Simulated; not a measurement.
# Calculations on B2AsN2H7

## 1. Relaxation

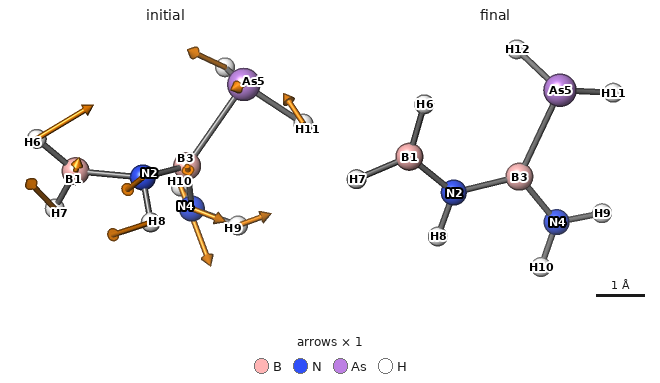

The structure of B2AsN2H7 before (left) and after (right) a relaxation, at one scale. The orange arrows give the displacements, at their true length.

A ball-and-stick model, seen at a tilt.

The run was meant to prepare an end point of a later path (torsion) calculation, from a guessed geometry; whether the relaxed structure still is that end point isn't judged here.

These are results of an electronic-structure code, RKS revPBE/def2-SVP, not measurements. (no spin polarisation; force threshold 0.015 eV/Å; at most 40 steps)

Question: Summarise the run.

Answer: Over 19 geometry steps the energy falls by 3.343 eV. Largest force component: 2.8 eV/Å at the start, 0.014 eV/Å at the end. The largest moves after the best rigid fit, 1.96 Å, are those of H8 and H10. By element the largest moves are H 1.96 Å, N 1.19 Å, As 0.44 Å, B 0.37 Å. Near-neighbour distances that change, for instance: B1–N2 1.489 → 1.418 Å, B3–N4 1.477 → 1.415 Å, N2–B3 1.523 → 1.465 Å, B1–H6 1.171 → 1.217 Å. Among the angles between lasting bonds that change: B1–N2–B3 108.3° → 129.6°, B3–N4–H9 105.9° → 123.0°, B3–N4–H10 112.1° → 123.9°. Among other motions, groups turn about B3–As5 by about 70°.

## 2. Relaxation

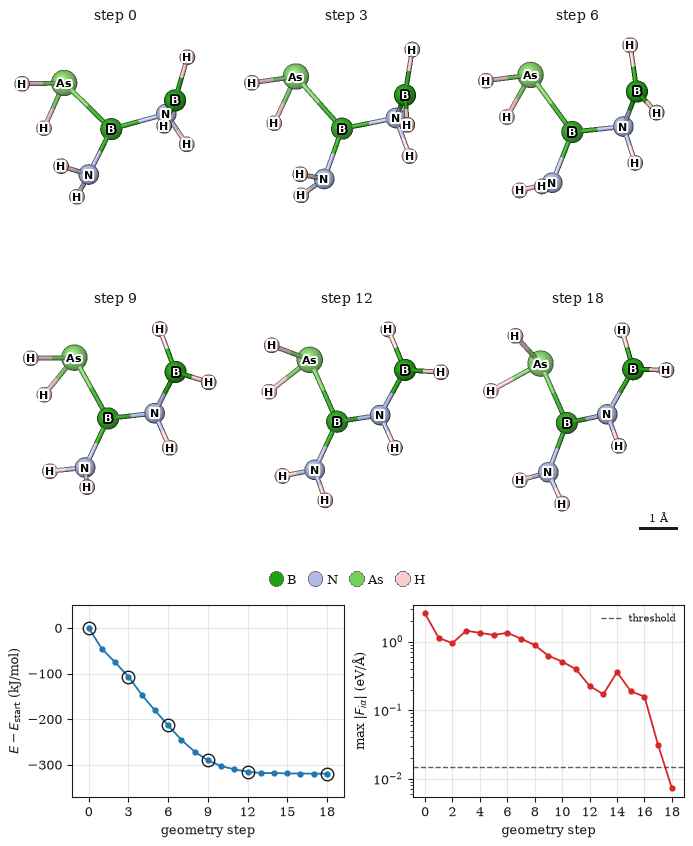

Frames of a relaxation of B2AsN2H7, marked on the history of the run. Style: ball-and-stick. Shown at a tilt.

The run was meant to prepare an end point of a later path (torsion) calculation, from a guessed geometry; whether the relaxed structure still is that end point isn't judged here.

Level of theory: RKS revPBE/def2-SVP. Settings: no spin polarisation; force threshold 0.015 eV/Å; at most 40 steps.

> Describe the path.

The energy falls by 319.4 kJ/mol in 18 geometry steps. Largest force component: 2.6 eV/Å at the start, 0.0073 eV/Å at the end. The largest move after the best rigid fit is that of an H atom, 1.96 Å. Largest moves by element: H 1.96 Å, N 1.19 Å, B 0.42 Å, As 0.39 Å. Among the contacts that change: B–N 1.489 → 1.418 Å, B–N 1.523 → 1.465 Å, B–H 1.171 → 1.220 Å, H–N 0.978 → 1.023 Å. Bond angles that change, for instance: B–N–B 108.3° → 129.5°, B–N–H 105.9° → 123.0°, B–N–H 112.1° → 123.9°. Among other motions, groups turn about As–B by about 70°. The run took 59 s on 2 threads of Intel(R) Xeon(R) Platinum 8259CL CPU @ 2.50GHz (Skylake/Cascade Lake) (shared host), peak memory 0.19 GiB. From step 0 to 3: an H atom moves most (0.58 Å), energy −106.5 kJ/mol. From step 3 to 6: an H atom moves most (0.58 Å), energy −106.8 kJ/mol. From step 6 to 9: an H atom moves most (0.57 Å), energy −76.9 kJ/mol. From step 9 to 12: an H atom moves most (0.55 Å), energy −24.9 kJ/mol. From step 12 to 18: H atoms move most (0.43 Å), energy −4.31 kJ/mol.

| step | E − E(0), kJ/mol | largest force component, eV/Å |
| --- | --- | --- |
| 0 | 0.00 | 2.5727 |
| 1 | -45.74 | 1.1306 |
| 2 | -75.17 | 0.9514 |
| 3 | -106.46 | 1.4418 |
| 4 | -146.16 | 1.3425 |
| 5 | -180.52 | 1.2495 |
| 6 | -213.25 | 1.3432 |
| 7 | -245.30 | 1.1065 |
| 8 | -271.10 | 0.8885 |
| 9 | -290.15 | 0.6211 |
| 10 | -302.75 | 0.5119 |
| 11 | -309.82 | 0.3968 |
| 12 | -315.08 | 0.2256 |
| 13 | -317.95 | 0.1708 |
| 14 | -318.04 | 0.3594 |
| 15 | -318.92 | 0.1888 |
| 16 | -319.07 | 0.1577 |
| 17 | -319.37 | 0.0307 |
| 18 | -319.39 | 0.0073 |

## 3. Path

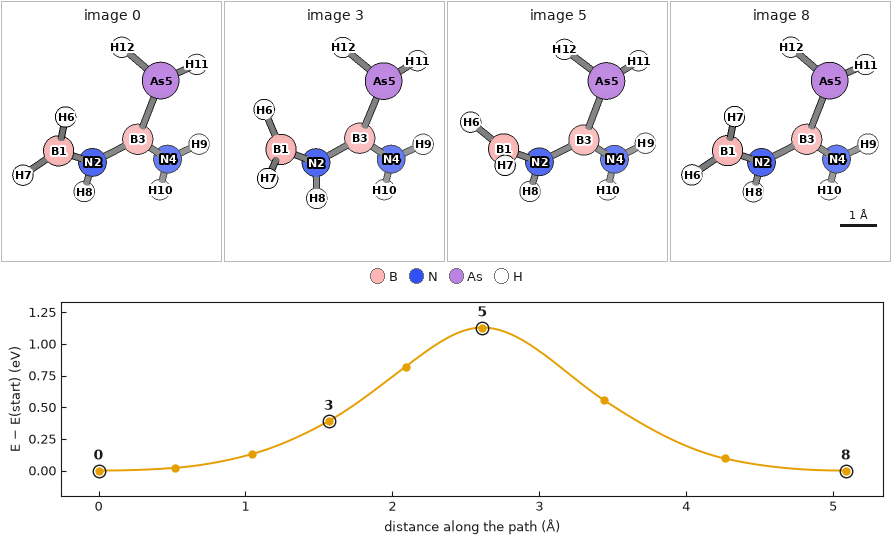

A nudged-elastic-band calculation for B2AsN2H7. Images are numbered from 0 (start) to 8 (end). Style: ball-and-stick. Shown at a tilt.

The calculation used RKS revPBE/def2-SVP. Run with 7 movable images; climbing image; force threshold 0.03 eV/Å; iteration limit 60; starting path through a guess of the saddle point.

Question: Read off the barrier and say what moves.

Answer: The two ends have the same energy, and the highest point, image 5, lies 1.13 eV above the start. The motion is a rotation about the B1–N2 bond by about 180°. No bond forms or breaks between the ends. Among the angles between lasting bonds that change up to the highest image: H6–B1–H7 121.0° → 118.2°, N2–B3–N4 119.7° → 122.3°. The band converged in 17 iterations. The largest component of the band force went from 96 to 0.026 eV/Å. The climbing image converged on the top of the path. Its vibrational analysis gives 2 imaginary modes over 30i cm⁻¹, so it isn't confirmed as a transition state.

The run took 6.1 min on 2 threads of Intel(R) Xeon(R) Platinum 8259CL CPU @ 2.50GHz (Skylake/Cascade Lake), on a shared host, peak memory 0.2 GiB.
